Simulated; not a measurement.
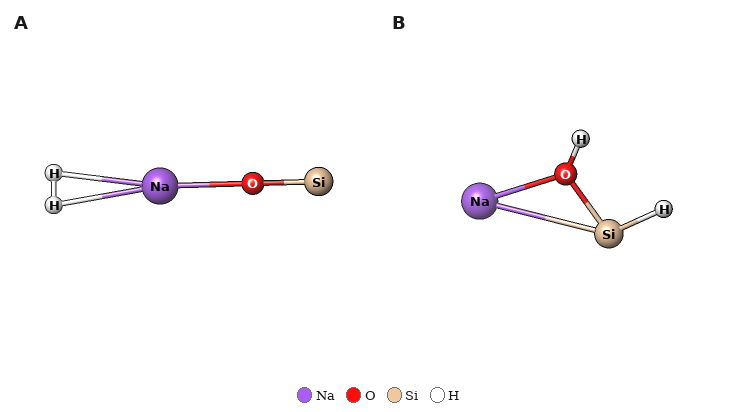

2 stationary structures of one formula. State: charge +1, singlet. Geometries: PBE0-D4/def2-TZVP. Electronic energies: r2SCAN-D4/def2-TZVPP, without zero-point energy. No frequency run is at hand to confirm each as a minimum.

**Rank them by energy, lowest first.**

A is lowest; B lies 38.6 kJ/mol above it (Cs).

Give E(B) − E(A) in kJ/mol at these levels too: RHF-CCSD(T) (frozen core)/def2-TZVPP; r2SCAN-D4/def2-TZVPP; PBE-D4/def2-TZVPP; PBE0-D4/def2-TZVPP; PBE0-D4/def2-TZVP; ωB97M-V/def2-TZVPP; B3LYP-D4/def2-TZVPP.

```tsv
level	E(B) − E(A) (kJ/mol)
RHF-CCSD(T) (frozen core)/def2-TZVPP	+45.4
r2SCAN-D4/def2-TZVPP	+38.6
PBE-D4/def2-TZVPP	+41.1
PBE0-D4/def2-TZVPP	+27.5
PBE0-D4/def2-TZVP	+29.9
ωB97M-V/def2-TZVPP	+45.6
B3LYP-D4/def2-TZVPP	+48.4
```

Run times: 14 timed runs behind this (inputs of 5 atoms) needed 1.8 s to 1.7 min of wall time each (median 4 s), on 2 threads of Arm Neoverse N1. The hosts were shared, and the program was a development build.
